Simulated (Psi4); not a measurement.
Run report: GeH$_{2}$Br$_{2}$, single-point calculation

- system: GeH$_{2}$Br$_{2}$, SMILES [Br][GeH2][Br]
- method: MP2/def2-SVPD, RHF (Psi4 1.11)

The geometry comes from this level: PBE0-D4/def2-TZVP.

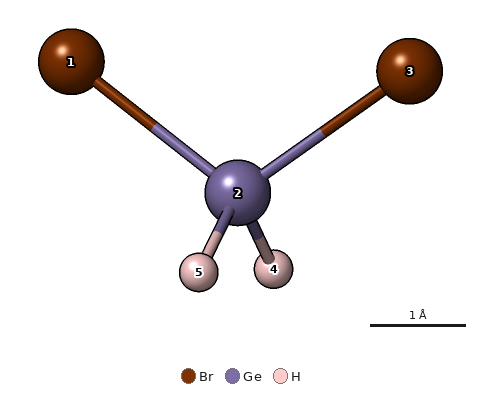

*The structure as given in the input (ball-and-stick view, seen at a tilt; atoms are numbered from 1 in the order of the input). Sticks mark near contacts.*

Bond lengths as drawn: Br–Ge 2.30 Å and Ge–H 1.53 Å.

**Key numbers**

| quantity | value |
| --- | --- |
| outcome | converged |
| total energy | −7221.270267 hartree |
| SCF energy | −7220.563634 hartree |
| MP2 energy | −7221.270267 hartree |
| correlation energy | −0.706633 hartree |
| basis functions | 136 |
| HOMO of the SCF reference | −11.42 eV |
| LUMO of the SCF reference | 1.57 eV |
| hardware | 1 thread of Intel Xeon @ 2.50GHz (Skylake/Cascade Lake), 16 GiB of memory available, shared host |
| wall time | 5.7 s |
| peak memory | 0.36 GiB |

**The input (job.py)**
```python
import psi4

psi4.set_memory('1600 MB')
psi4.set_num_threads(1)
psi4.core.set_output_file('output.dat', False)

geom = psi4.geometry("""
0 1
Br    -0.832900     0.417500     1.958700
Ge    -0.101300     0.007800    -0.177700
Br     2.082000    -0.695700    -0.102900
H     -0.151400     1.321900    -0.958200
H     -0.946600    -1.125100    -0.761200
symmetry c1
""")

psi4.set_options({
    'basis': 'def2-SVPD',
    'scf_type': 'df',
    'num_frozen_docc': 27,
    'scf_initial_accelerator': 'ediis',
})

e, wfn = psi4.energy("mp2", return_wfn=True)
print(f'total energy {e:.8f} hartree = {e * 27.211386:.5f} eV')
```

Launch command:
```bash
python job.py
```

**The program's output**
```
=> Loading Basis Set <=

    Name: DEF2-SVPD
    Role: ORBITAL
    Keyword: BASIS

         ---------------------------------------------------------
                                   SCF
                              RHF Reference
                        1 Threads,   1525 MiB Core
         ---------------------------------------------------------

  ==> Geometry <==

    Molecular point group: c1
    Full point group: C1

    Geometry (in Angstrom), charge = 0, multiplicity = 1:

       Center              X                  Y                   Z               Mass
    ------------   -----------------  -----------------  -----------------  -----------------
         BR          -1.217811408432     0.508101184879     1.395813267472    78.918337600000
         GE          -0.486211408432     0.098401184879    -0.740586732528    73.921177761000
         BR           1.697088591568    -0.605098815121    -0.665786732528    78.918337600000
         H           -0.536311408432     1.412501184879    -1.521086732528     1.007825032230
         H           -1.331511408432    -1.034498815121    -1.324086732528     1.007825032230

  Running in c1 symmetry.

  Rotational constants: A =      0.17121  B =      0.03036  C =      0.02606 [cm^-1]
  Rotational constants: A =   5132.64570  B =    910.20991  C =    781.12814 [MHz]
  Nuclear repulsion =  735.847224160171777

  Charge       = 0
  Multiplicity = 1
  Electrons    = 104
  Nalpha       = 52
  Nbeta        = 52

  ==> Algorithm <==

  SCF Algorithm Type is DF.
  DIIS enabled.
  MOM disabled.
  Fractional occupation disabled.
  Guess Type is SAD.
  Energy threshold   = 1.00e-08
  Density threshold  = 1.00e-08
  Integral threshold = 1.00e-12

  ==> Primary Basis <==

  Basis Set: DEF2-SVPD
    Blend: DEF2-SVPD
    Number of shells: 52
    Number of basis functions: 136
    Number of Cartesian functions: 148
    Spherical Harmonics?: true
    Max angular momentum: 2

   => Loading Basis Set <=

    Name: (DEF2-SVPD AUX)
    Role: JKFIT
    Keyword: DF_BASIS_SCF

  ==> Integral Setup <==

  DFHelper Memory: AOs need 0.119 GiB; user supplied 1.118 GiB.
  SCF_SUBTYPE=INCORE selected. In-core MEM_DF algorithm will be used.
  Using in-core AOs.

  ==> MemDFJK: Density-Fitted J/K Matrices <==

    J tasked:                   Yes
    K tasked:                   Yes
    wK tasked:                   No
    Memory [MiB]:              1144
    Algorithm:                 Core
    Schwarz Cutoff:           1E-12
    Mask sparsity (%):       5.4498
    Fitting Condition:        1E-10

   => Auxiliary Basis Set <=

  Basis Set: (DEF2-SVPD AUX)
    Blend: DEF2-UNIVERSAL-JKFIT
    Number of shells: 192
    Number of basis functions: 834
    Number of Cartesian functions: 1153
    Spherical Harmonics?: true
    Max angular momentum: 5

  Minimum eigenvalue in the overlap matrix is 6.5240840918E-04.
  Reciprocal condition number of the overlap matrix is 9.5570304160E-05.
    Using symmetric orthogonalization.

  ==> Pre-Iterations <==

  SCF Guess: Superposition of Atomic Densities via on-the-fly atomic UHF (no occupation information).

   -------------------------
    Irrep   Nso     Nmo
   -------------------------
     A        136     136
   -------------------------
    Total     136     136
   -------------------------

  ==> Iterations <==

                           Total Energy        Delta E     RMS |[F,P]|

   @DF-RHF iter SAD: -7213.11961303189764   -7.21312e+03   0.00000e+00
   @DF-RHF iter   1: -7219.32849497503594   -6.20888e+00   1.84280e-02 DIIS/EDIIS
   @DF-RHF iter   2: -7220.09511396246671   -7.66619e-01   1.27514e-02 DIIS/EDIIS
   @DF-RHF iter   3: -7220.55806571918038   -4.62952e-01   1.08318e-03 DIIS/EDIIS
   @DF-RHF iter   4: -7220.56304573188481   -4.98001e-03   2.46814e-04 DIIS/EDIIS
   @DF-RHF iter   5: -7220.56359179597348   -5.46064e-04   4.06278e-05 DIIS
   @DF-RHF iter   6: -7220.56363087773025   -3.90818e-05   1.01706e-05 DIIS
   @DF-RHF iter   7: -7220.56363320165019   -2.32392e-06   3.11805e-06 DIIS
   @DF-RHF iter   8: -7220.56363353927372   -3.37624e-07   7.70733e-07 DIIS
   @DF-RHF iter   9: -7220.56363356269412   -2.34204e-08   1.82450e-07 DIIS
   @DF-RHF iter  10: -7220.56363356353268   -8.38554e-10   3.88471e-08 DIIS
   @DF-RHF iter  11: -7220.56363356357451   -4.18368e-11   9.55195e-09 DIIS
  Energy and wave function converged.

  ==> Post-Iterations <==

    Orbital Energies [Eh]
    ---------------------

    Doubly Occupied:

       1A   -489.984607     2A   -489.984603     3A   -405.281851
       4A    -65.152021     5A    -65.152017     6A    -58.523887
       7A    -58.523877     8A    -58.522817     9A    -58.522803
      10A    -58.522771    11A    -58.522767    12A    -52.206226
      13A    -46.308286    14A    -46.307691    15A    -46.306669
      16A     -9.842643    17A     -9.842638    18A     -7.457840
      19A     -7.457836    20A     -7.451212    21A     -7.451208
      22A     -7.451045    23A     -7.451041    24A     -7.263189
      25A     -5.243155    26A     -5.241278    27A     -5.238406
      28A     -3.199777    29A     -3.199764    30A     -3.197041
      31A     -3.197035    32A     -3.196856    33A     -3.196849
      34A     -3.189922    35A     -3.189922    36A     -3.189917
      37A     -3.189917    38A     -1.717882    39A     -1.717328
      40A     -1.712895    41A     -1.711293    42A     -1.709878
      43A     -1.035489    44A     -1.007894    45A     -0.732489
      46A     -0.543476    47A     -0.513614    48A     -0.501316
      49A     -0.436354    50A     -0.433644    51A     -0.422453
      52A     -0.419622

    Virtual:

      53A      0.057697    54A      0.070960    55A      0.076139
      56A      0.104197    57A      0.105562    58A      0.107897
      59A      0.108552    60A      0.124260    61A      0.134968
      62A      0.148483    63A      0.170049    64A      0.184554
      65A      0.203976    66A      0.215076    67A      0.233375
      68A      0.237898    69A      0.253849    70A      0.261310
      71A      0.263357    72A      0.323001    73A      0.329045
      74A      0.331458    75A      0.337782    76A      0.342336
      77A      0.343119    78A      0.355792    79A      0.370237
      80A      0.393090    81A      0.397592    82A      0.402686
      83A      0.447157    84A      0.452164    85A      0.466397
      86A      0.474919    87A      0.547634    88A      0.654999
      89A      0.683322    90A      0.687454    91A      0.705320
      92A      0.712620    93A      0.801239    94A      0.809320
      95A      0.813525    96A      0.860343    97A      0.883217
      98A      0.923114    99A      0.932012   100A      0.937893
     101A      0.937959   102A      0.941770   103A      0.959769
     104A      1.013159   105A      1.031491   106A      1.059628
     107A      1.087471   108A      1.119449   109A      1.149703
     110A      1.159815   111A      1.163526   112A      1.221729
     113A      1.234709   114A      1.424445   115A      1.450391
     116A      1.894253   117A      1.950381   118A      2.009908
     119A      2.054781   120A      2.209349   121A      2.307123
     122A      2.868090   123A      2.876859   124A      2.945932
     125A      3.008840   126A      3.055968   127A      4.030732
     128A      4.034436   129A      4.036498   130A      4.038419
     131A      4.040880   132A      4.056469   133A      4.086452
     134A      4.116577   135A      4.194573   136A      4.215328

    Final Occupation by Irrep:
              A
    DOCC [    52 ]
    NA   [    52 ]
    NB   [    52 ]

  @DF-RHF Final Energy: -7220.56363356357451

   => Energetics <=

    Nuclear Repulsion Energy =            735.8472241601717769
    One-Electron Energy =              -11529.2676871693020075
    Two-Electron Energy =                3572.8568294455558316
    Total Energy =                      -7220.5636335635736032

Computation Completed

Properties will be evaluated at   0.000000,   0.000000,   0.000000 [a0]

Properties computed using the SCF density matrix

 Multipole Moments:

 ------------------------------------------------------------------------------------
     Multipole            Electronic (a.u.)      Nuclear  (a.u.)        Total (a.u.)
 ------------------------------------------------------------------------------------

 L = 1.  Multiply by 2.5417464519 to convert [e a0] to [Debye]
 Dipole X            :          0.8117053           -1.2318869           -0.4201816
 Dipole Y            :         -0.1642559            0.2492988            0.0850429
 Dipole Z            :          1.2366181           -1.8765362           -0.6399180
 Magnitude           :                                                    0.7702467

 ------------------------------------------------------------------------------------

	total time  =          4 seconds =       0.07 minutes

  //>>>>>>>>>>>>>>>>>>>>>>>>>>>>>>>>>>>//
  //               DFMP2               //
  //<<<<<<<<<<<<<<<<<<<<<<<<<<<<<<<<<<<//

   => Loading Basis Set <=

    Name: (DEF2-SVPD AUX)
    Role: RIFIT
    Keyword: DF_BASIS_MP2

	 --------------------------------------------------------
	                          DF-MP2
	      2nd-Order Density-Fitted Moller-Plesset Theory
	              RMP2 Wavefunction,   1 Threads

	 --------------------------------------------------------

   => Auxiliary Basis Set <=

  Basis Set: (DEF2-SVPD AUX)
    Blend: DEF2-SVPD-RI
    Number of shells: 129
    Number of basis functions: 475
    Number of Cartesian functions: 602
    Spherical Harmonics?: true
    Max angular momentum: 4

	 --------------------------------------------------------
	                 NBF =   136, NAUX =   475
	 --------------------------------------------------------
	   CLASS    FOCC     OCC    AOCC    AVIR     VIR    FVIR
	   PAIRS      27      52      25      84      84       0
	 --------------------------------------------------------

	-----------------------------------------------------------
	 ==================> DF-MP2 Energies <====================
	-----------------------------------------------------------
	 Reference Energy          =   -7220.5636335635745127 [Eh]
	 Singles Energy            =      -0.0000000000000000 [Eh]
	 Same-Spin Energy          =      -0.2229965446138169 [Eh]
	 Opposite-Spin Energy      =      -0.4836368799838676 [Eh]
	 Correlation Energy        =      -0.7066334245976844 [Eh]
	 Total Energy              =   -7221.2702669881718975 [Eh]
	-----------------------------------------------------------
	 ================> DF-SCS-MP2 Energies <==================
	-----------------------------------------------------------
	 SCS Same-Spin Scale       =       0.3333333333333333 [-]
	 SCS Opposite-Spin Scale   =       1.2000000000000000 [-]
	 SCS Same-Spin Energy      =      -0.0743321815379390 [Eh]
	 SCS Opposite-Spin Energy  =      -0.5803642559806410 [Eh]
	 SCS Correlation Energy    =      -0.6546964375185800 [Eh]
	 SCS Total Energy          =   -7221.2183300010929088 [Eh]
	-----------------------------------------------------------

	total time  =          1 seconds =       0.02 minutes
```

**Standard output**
```
total energy -7221.27026699 hartree = -196500.77265 eV
```

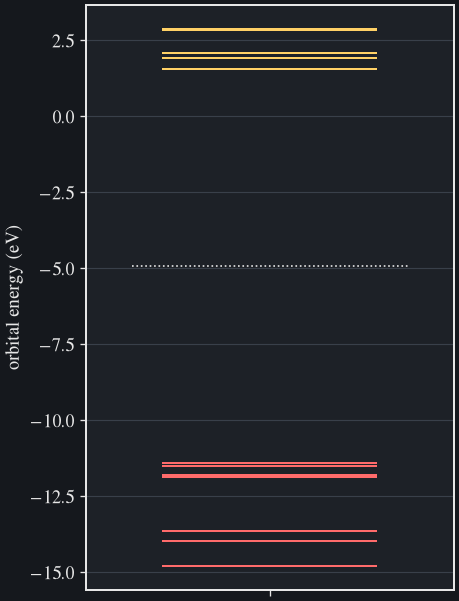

*Orbital energies near the frontier (SCF reference); the dotted line parts filled from empty levels, and levels within 0.02 eV of each other stand side by side.*

Highest filled −11.42 eV, lowest empty 1.57 eV, 12.99 eV apart.
